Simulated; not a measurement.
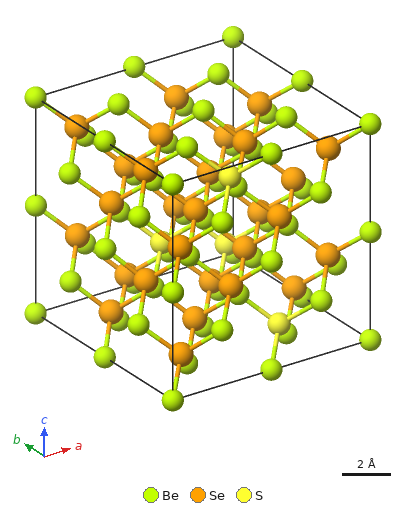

Starting structure of solid Be₃₂Se₂₈S₄ (a generated structure, set up in P1). The picture is a ball-and-stick view of the cell of the calculation, seen from a free direction.

Theory: DFT, PBEsol, PAW, plane waves.

Set-up: plane-wave cutoff 420 eV; k-point mesh 1 × 1 × 1; mesh shifted by (0.25, 0.25, 0.25); no spin polarisation; cell relaxed at fixed shape; force threshold 0.03 eV/Å; at most 80 steps.

```
CELL_PARAMETERS angstrom
10.18784 0.00000 0.00000
0.00000 10.18784 0.00000
0.00000 0.00000 10.18784
ATOMIC_POSITIONS crystal
Be 0.99889 0.99931 0.00041
Be 0.99961 0.99842 0.49983
Be 0.00259 0.50067 0.99702
Be 0.00218 0.49607 0.50041
Be 0.50028 0.00265 0.00060
Be 0.50107 0.00141 0.50164
Be 0.50119 0.49859 0.00023
Be 0.50492 0.50079 0.49830
Be 0.24672 0.25161 0.00081
Be 0.25193 0.24639 0.50037
Be 0.24648 0.75079 0.99951
Be 0.25110 0.75025 0.50245
Be 0.74946 0.25233 0.99938
Be 0.75267 0.24884 0.50192
Be 0.75050 0.74859 0.00007
Be 0.74878 0.75050 0.50339
Be 0.24895 0.99911 0.25473
Be 0.25020 0.99956 0.75290
Be 0.25078 0.50134 0.25136
Be 0.24887 0.50189 0.74755
Be 0.75196 0.00085 0.24965
Be 0.75045 0.00308 0.75107
Be 0.74950 0.49774 0.25214
Be 0.74884 0.49962 0.75092
Be 0.99889 0.24885 0.24997
Be 0.00485 0.25238 0.74655
Be 0.00089 0.74739 0.24817
Be 0.99921 0.75149 0.74771
Be 0.50324 0.24703 0.25135
Be 0.49710 0.25235 0.74891
Be 0.49741 0.74756 0.24925
Be 0.49586 0.75322 0.75067
Se 0.12741 0.12378 0.12665
Se 0.12351 0.12527 0.62374
Se 0.12300 0.62746 0.12198
Se 0.12322 0.62486 0.62647
Se 0.62757 0.12733 0.62413
Se 0.62810 0.62482 0.12480
Se 0.62106 0.63026 0.62746
Se 0.37167 0.37594 0.12302
Se 0.37577 0.37565 0.62422
Se 0.37534 0.87530 0.12274
Se 0.37268 0.87677 0.62669
Se 0.87508 0.37548 0.12423
Se 0.87216 0.37726 0.62728
Se 0.87470 0.87162 0.62600
Se 0.37833 0.12285 0.37507
Se 0.37121 0.62282 0.87423
Se 0.87255 0.12544 0.37744
Se 0.87331 0.12426 0.87279
Se 0.87551 0.62718 0.37409
Se 0.87704 0.63029 0.87297
Se 0.12355 0.37469 0.36894
Se 0.12497 0.37799 0.87785
Se 0.12272 0.87299 0.37658
Se 0.12407 0.87889 0.87697
Se 0.62682 0.37909 0.37690
Se 0.62591 0.37612 0.86893
Se 0.62180 0.87470 0.37324
Se 0.62492 0.87431 0.87594
S 0.62614 0.12695 0.12720
S 0.87519 0.87103 0.12760
S 0.37766 0.12731 0.87796
S 0.37553 0.62318 0.37522
```

What does the optimiser find from here?

Answer. The largest moves relative to the cell, 0.11 Å, are those of Be9 and Be27. Be9 goes along [3 −3 −2]. Largest moves by element: Be 0.11 Å, Se 0.09 Å, S 0.07 Å. The volume changes by −0.1 %, with a = b = c 10.188 → 10.185 Å (0.0 %). Some distances before and after: Be9–S63 2.225 → 2.120 Å, Be12–S64 2.228 → 2.124 Å, Be13–S61 2.215 → 2.115 Å, Be18–S63 2.237 → 2.139 Å. Bond angles that change, for instance: Se41–Be8–S64 107.3° → 111.8°, Se35–Be27–Se55 110.8° → 106.4°, Be8–Se41–Be30 109.3° → 113.7°. The space group stays P1 (No. 1). Over 4 geometry steps the energy falls by 13.2 meV per atom. Largest force component: 0.77 eV/Å at the start, 0.023 eV/Å at the end. The pressure goes from 0.17 to −0.01 GPa. The run took 7 s on 1 × NVIDIA GB300 Max-Q with 8 threads of Arm Neoverse-V2, peak memory 2 GiB.

The end point in the same view:

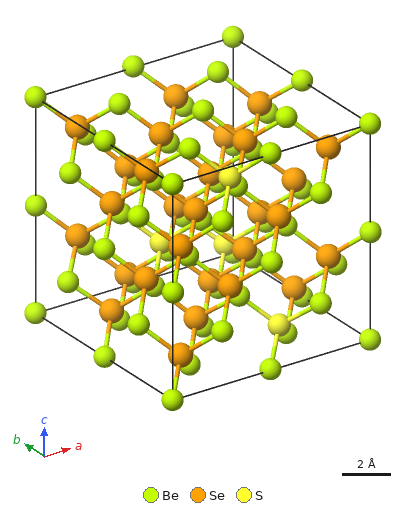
